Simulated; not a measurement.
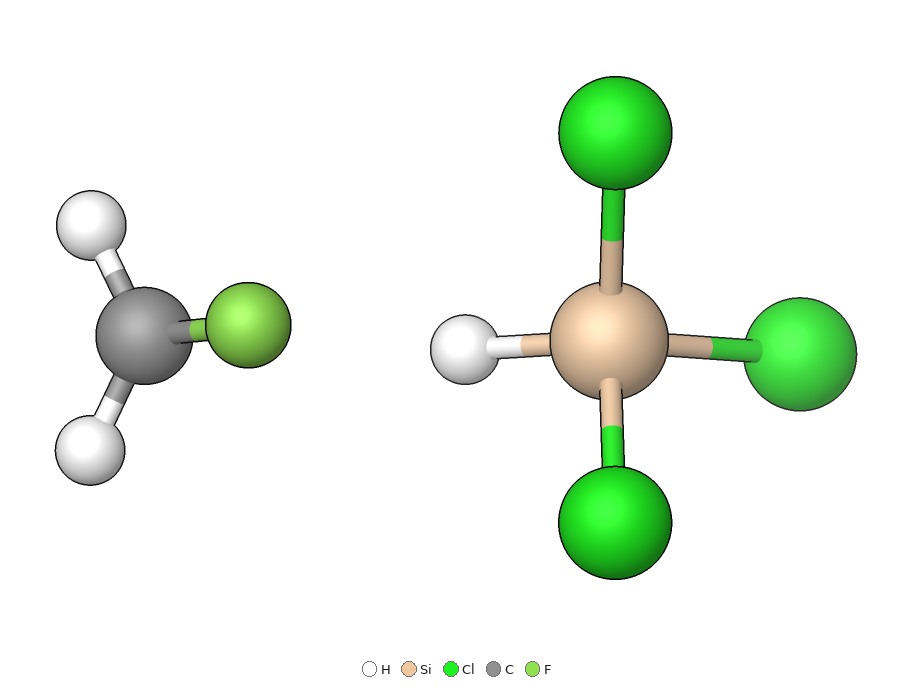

The picture shows a molecular structure as a ball-and-stick model.

The species is neutral and a spin doublet. The computed structure is the end point of a PBE0-D4/def2-TZVP optimisation.

### What is the molecular formula?

CH₃Cl₃FSi, 9 atoms: 1 carbon, 3 hydrogen, 3 chlorine, 1 fluorine and 1 silicon. Judged by distances it falls into 2 fragments: Cl3HSi, CH2F.

### Which point group does it belong to?

Cs.

### Count the bonded pairs by element.

3 Cl–Si, 2 C–H, 1 Si–H, 1 C–F. Sticks follow a distance rule.

### How many atoms are distinct by symmetry?

7: 1 H, 1 Si, 1 Cl, 2 Cl, 1 C, 1 F, 2 H.

Cost: the PBE0-D4/def2-TZVP run behind this (9 atoms in its input) took 92 s on one NVIDIA H100 GPU, with 5 threads of AMD EPYC 7R13. The host and GPU were shared with other jobs. The program was a development build.
